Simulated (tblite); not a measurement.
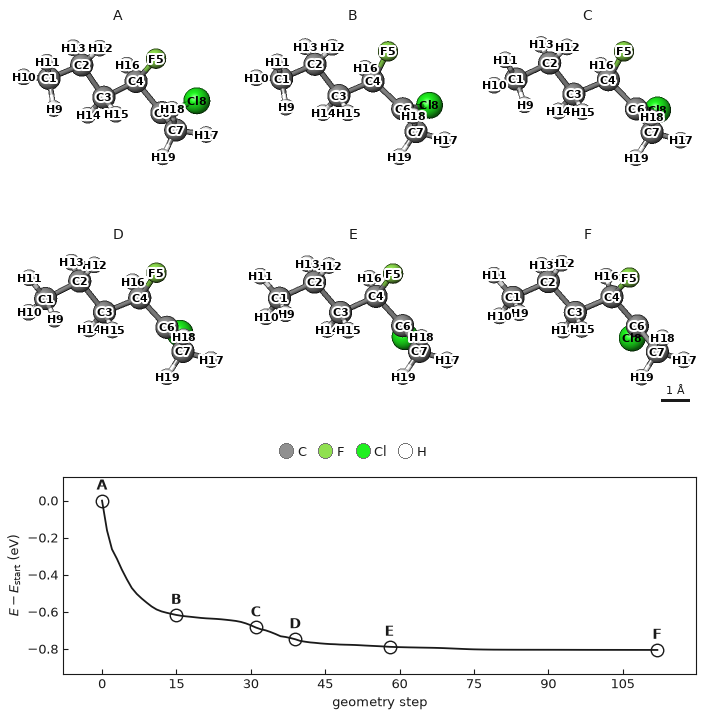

Frames of a relaxation of C6H11ClF (multiplicity 2), marked on the history of the run. A ball-and-stick model, seen from a free direction.

All numbers below come from tblite 0.8.0, GFN2-xTB geometry optimisation, gas phase. 

Question: What happens along the run?

Answer: Cl8 moves most after the best rigid fit: 1.44 Å. Largest moves by element: Cl 1.44 Å, H 1.19 Å, F 0.52 Å, C 0.47 Å. Near-neighbour distances that change, for instance: C6–Cl8 1.763 → 1.707 Å, C1–H9 1.120 → 1.088 Å, C4–H16 1.128 → 1.098 Å, C2–C3 1.498 → 1.527 Å. Among the angles between lasting bonds that change: C4–C6–C7 109.2° → 122.5°, C2–C3–C4 106.6° → 111.8°, C3–C4–C6 108.0° → 113.1°. Groups turn about C1–C2 by about 45°. After 112 geometry steps the energy has fallen by 0.805 eV. From step 0 to 15: H18 moves most (0.34 Å), energy −0.617 eV. From step 15 to 31: H atoms move most (0.34 Å), energy −0.067 eV. From step 31 to 39: H11 moves most (0.37 Å), energy −0.064 eV. From step 39 to 58: Cl8 moves most (0.38 Å), energy −0.041 eV. From step 58 to 112: Cl8 moves most (0.29 Å), energy −0.017 eV.

| step | E − E(0), eV |
| --- | --- |
| 0 | 0.0000 |
| 1 | -0.1604 |
| 2 | -0.2621 |
| 3 | -0.3136 |
| 4 | -0.3723 |
| 5 | -0.4241 |
| 6 | -0.4711 |
| 7 | -0.5031 |
| 8 | -0.5280 |
| 9 | -0.5502 |
| 10 | -0.5709 |
| 15 | -0.6168 |
| 21 | -0.6349 |
| 26 | -0.6457 |
| 31 | -0.6842 |
| 37 | -0.7354 |
| 42 | -0.7649 |
| 48 | -0.7763 |
| 53 | -0.7815 |
| 58 | -0.7885 |
| 64 | -0.7926 |
| 69 | -0.7957 |
| 74 | -0.8014 |
| 80 | -0.8040 |
| 85 | -0.8044 |
| 91 | -0.8045 |
| 96 | -0.8049 |
| 101 | -0.8051 |
| 107 | -0.8053 |
| 112 | -0.8054 |

The GFN2-xTB geometry optimisation behind this (19 atoms in its input) took 0.84 s on one thread of Arm Neoverse V1, with a peak memory of 0.18 GiB. The host was shared, so the time is rough.
